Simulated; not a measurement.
F3GaH3P

The calculation's input:

```
crystal:
  periodic: [false, false, false]
  atoms:
    - symbol: F
      position_ang: [-0.343428, 1.128606, -3.050304]
    - symbol: F
      position_ang: [-0.907429, 1.499799, -0.137166]
    - symbol: F
      position_ang: [-2.419408, -0.550141, -1.703531]
    - symbol: Ga
      position_ang: [-1.014610, 0.487987, -1.563797]
    - symbol: P
      position_ang: [0.721458, -1.216691, -1.011044]
    - symbol: H
      position_ang: [2.042915, -0.753408, -0.812650]
    - symbol: H
      position_ang: [0.942412, -2.245341, -1.956174]
    - symbol: H
      position_ang: [0.529868, -1.977376, 0.165752]
basis:
  gaussian: {orbitals: def2-TZVPD}
hamiltonian: {xc: {name: PBE0}}
output: {forces: true, orbitals: {seedname: orbitals}}
```

Command:

```sh
dft run input.yaml --threads 2 --pin off --max-ram 5220MiB --events-out events.jsonl --progress --plain --runs-dir runs
```

Geometry: PBE0-D4/def2-SVP.

Theory: isolated molecule in a Gaussian basis; Kohn-Sham density functional theory, functional PBE0.

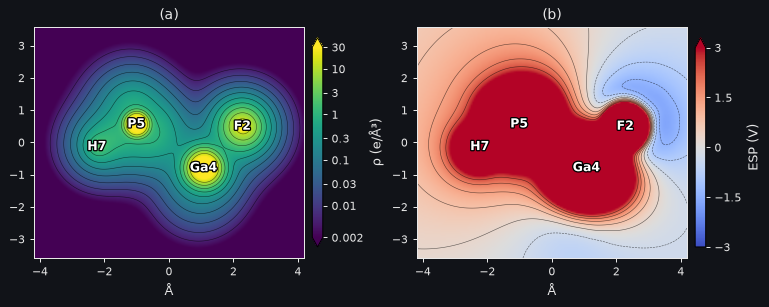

Figure 1. (a) electron density; (b) electrostatic potential on the plane of atoms F2, Ga4 and P5.

What do the fields say about this system?

The plane passes through F, Ga, P and H nuclei.
Ga–F (1.75 Å): ρ is about 0.9 e/Å³ halfway.
Ga–P (2.50 Å): ρ is about 0.45 e/Å³ halfway, with its minimum of 0.39 e/Å³ about 1.1 Å from Ga.
P–H (1.41 Å): ρ is about 1.1 e/Å³ halfway.
In this plane, outside the dense part of the molecule, the potential is most negative (−1.7 V) near F2.

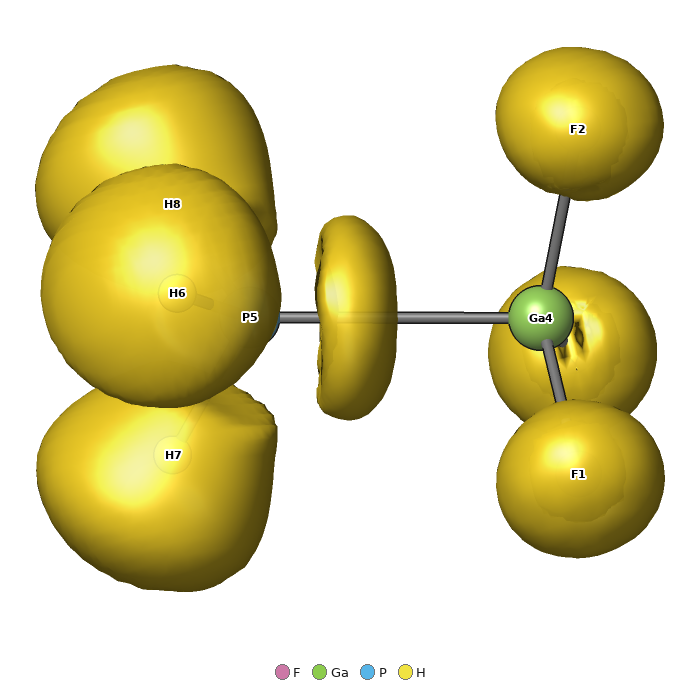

Figure 2. Isosurface of the ELF at 0.8 (yellow), seen across its widest extent. Core shells and regions of very low density are left out.

Describe the localisation domains.

The ELF exceeds this value in three regions around hydrogen nuclei, one lobe of the valence shell of P pointing towards Ga (polar bonds) and three regions wrapped around F (the valence shell of each). Along the contacts the grid gives the following. Ga–F (1.75 Å): the ELF peaks at about 0.80 in the valence shell of F, 0.5 Å from its nucleus, and is about 0.15 at the midpoint. Ga–P (2.50 Å): the ELF peaks at about 1 between the atoms; a covalent bond.

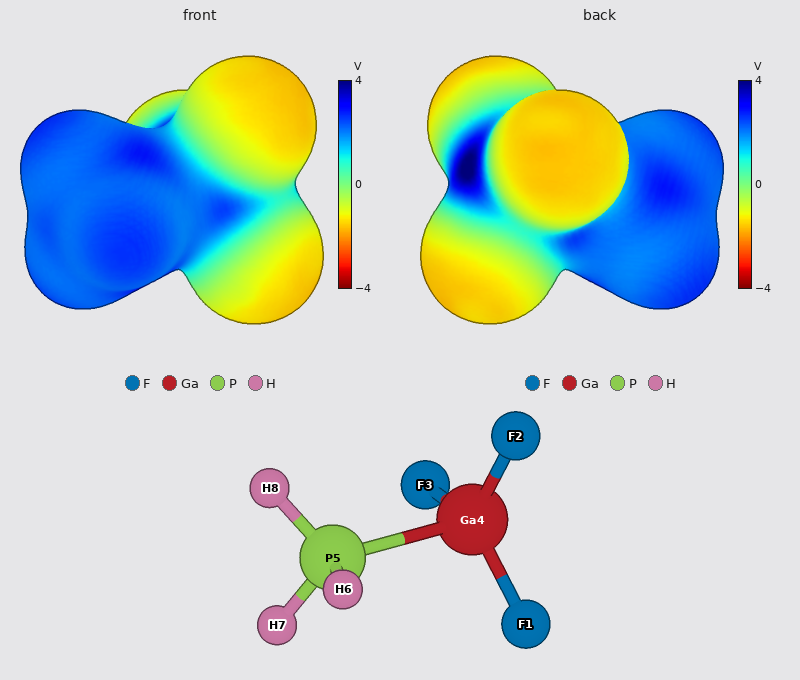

Figure 3. The molecular electrostatic potential painted on the density surface at 0.004 e/bohr³, seen from the front and from behind; red is negative and blue positive. The bare structure is drawn below in the same view.

Where is the surface potential most negative and most positive?

The most negative region (about −1.7 V) lies over F1, F2 and F3, the most positive (about +3.7 V) over Ga4.

What dipole moment does the calculation give?

Its dipole moment is 6.34 D.

The run behind this (8 atoms in its input) took 4.5 s of wall time on 2 threads of AMD EPYC 9R45 (Zen 5). The host was shared, so the time is rough. The program was a development build.
